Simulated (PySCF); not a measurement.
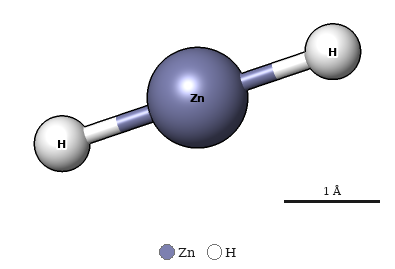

Fig. 1: The structure (ball-and-stick view, seen at an oblique angle). Sticks mark near contacts. Bond lengths as drawn: H–Zn 1.54 Å.

Single-point calculation, with input and output: ZnH$_{2}$ (charge +1)

The run: single-point calculation of ZnH$_{2}$, charge +1, multiplicity 2. Method and program: RPA (PBE)/STO-3G, UKS (PySCF 2.14.0).

The geometry is that of the parent species in another charge or spin state. The geometry comes from this level: PBE0-D4/def2-TZVP.

**Input (calc.py)**
```python
from pyscf import gto, dft
from pyscf.gw.urpa import URPA

molecule = gto.Mole()
molecule.atom = '''
Zn    -0.003700    -0.021600    -0.004400
H      0.590600     1.324200     0.465500
H     -0.597900    -1.367400    -0.474400
'''
molecule.spin = 1
molecule.charge = 1
molecule.max_memory = 1860
molecule.verbose = 3
molecule.basis = 'sto-3g'
molecule.build()

myscf = dft.UKS(molecule)
myscf.xc = 'pbe'
myscf.conv_tol = 1e-10
myscf.grids.level = 5
myscf.kernel()
if not myscf.converged:
    myscf = myscf.newton().run(myscf.mo_coeff, myscf.mo_occ)

rpa = URPA(myscf, frozen=5)
rpa.kernel()
e_exx = myscf.to_hf().energy_tot(myscf.make_rdm1())
e_tot = e_exx + rpa.e_corr
print('E(%s) = %.9f' % ('PBE', e_tot))
```

Run on 1 thread of Arm Neoverse V1, 24 GiB of memory available, shared host.

Launch command:
```bash
OMP_NUM_THREADS=1 python calc.py
```

**Log**
```
WARN: HOMO 0.0964791434779587 >= LUMO 0.09647914347796

WARN: HOMO -0.408754355226288 >= LUMO -0.408126166912351

WARN: HOMO -0.311498728485844 >= LUMO -0.311019025078711

WARN: HOMO -0.311560168738327 >= LUMO -0.310804605553809

WARN: HOMO -0.308515104156185 >= LUMO -0.307968431520635

WARN: HOMO -0.308390709167641 >= LUMO -0.308084537799466

WARN: HOMO -0.308563058718853 >= LUMO -0.30782744526784

WARN: HOMO -0.308931678247136 >= LUMO -0.308328535373798

WARN: HOMO -0.308699219182299 >= LUMO -0.308039651459679

WARN: HOMO -0.308572251757849 >= LUMO -0.308090082829024

SCF not converged.
SCF energy = -1759.24656002676 after 50 cycles  <S^2> = 0.75642991  2S+1 = 2.0064196
converged SCF energy = -1759.2562804405  <S^2> = 0.76188905  2S+1 = 2.0118539
E(URPA) = -1762.22568712209  E_corr = -0.229334737985435  E_hf = -1761.9963523841
E(PBE) = -1758.531303353
```

**Summary**

| quantity | value |
| --- | --- |
| outcome | converged |
| total energy | −1758.531303 hartree |
| SCF energy | −1759.256280 hartree |
| correlation energy | −0.229335 hartree |
| basis functions | 20 |
| ⟨S²⟩ | 0.762 |
| wall time | 27 s |
| peak memory | 0.3 GiB |

The record of the run, not the program, notes: dipole of an ion depends on the origin.
